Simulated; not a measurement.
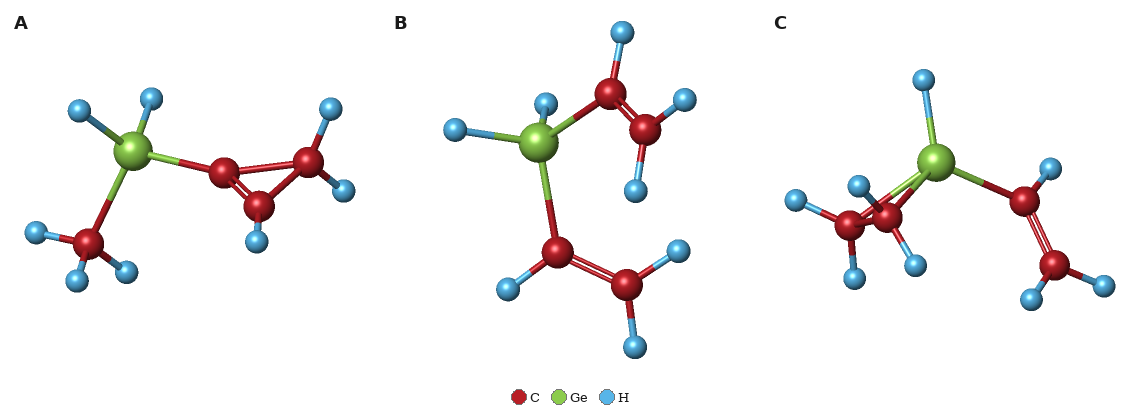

```sh
dft run in.yaml --threads 2 --pin off --events-out ev --progress --plain --max-ram 22528MiB --backend cuda --devices 0, --max-vram 18GiB
```

```yaml
crystal:
  periodic: [false, false, false]
  atoms:
    - {symbol: C, position_ang: [-1.142430, -1.373627, 1.355700]}
    - {symbol: Ge, position_ang: [0.561474, -0.495081, 0.990878]}
    - {symbol: C, position_ang: [0.447065, 0.466553, -0.670072]}
    - {symbol: C, position_ang: [0.236898, 0.477484, -1.948382]}
    - {symbol: C, position_ang: [0.517550, 1.813248, -1.367160]}
    - {symbol: H, position_ang: [-1.088151, -1.935351, 2.289186]}
    - {symbol: H, position_ang: [-1.386986, -2.060621, 0.544834]}
    - {symbol: H, position_ang: [-1.936623, -0.630869, 1.436721]}
    - {symbol: H, position_ang: [1.689294, -1.538663, 0.880360]}
    - {symbol: H, position_ang: [0.912550, 0.505211, 2.105597]}
    - {symbol: H, position_ang: [0.014233, -0.071558, -2.848233]}
    - {symbol: H, position_ang: [1.489916, 2.280565, -1.524539]}
    - {symbol: H, position_ang: [-0.294293, 2.528109, -1.230090]}
basis:
  gaussian: {orbitals: "def2-QZVPP.json"}
correlation: {method: mp2}
```

Question: Which panel shows the molecule in this file?

Answer: A. The file holds C4H8Ge, `[CH3][GeH2][C]1=CC1`.

Of two of the runs behind this (inputs of 13 atoms), the shorter took 6.5 s of wall time and the longer 44 s, on 2 threads of AMD EPYC 7R13, plus one NVIDIA H100 GPU for one of the runs. Among them: MP2/def2-QZVPP single point, 6.5 s on one NVIDIA H100 GPU, with 2 threads. The hosts and some GPUs were shared, so the times are rough. The program was a development build.
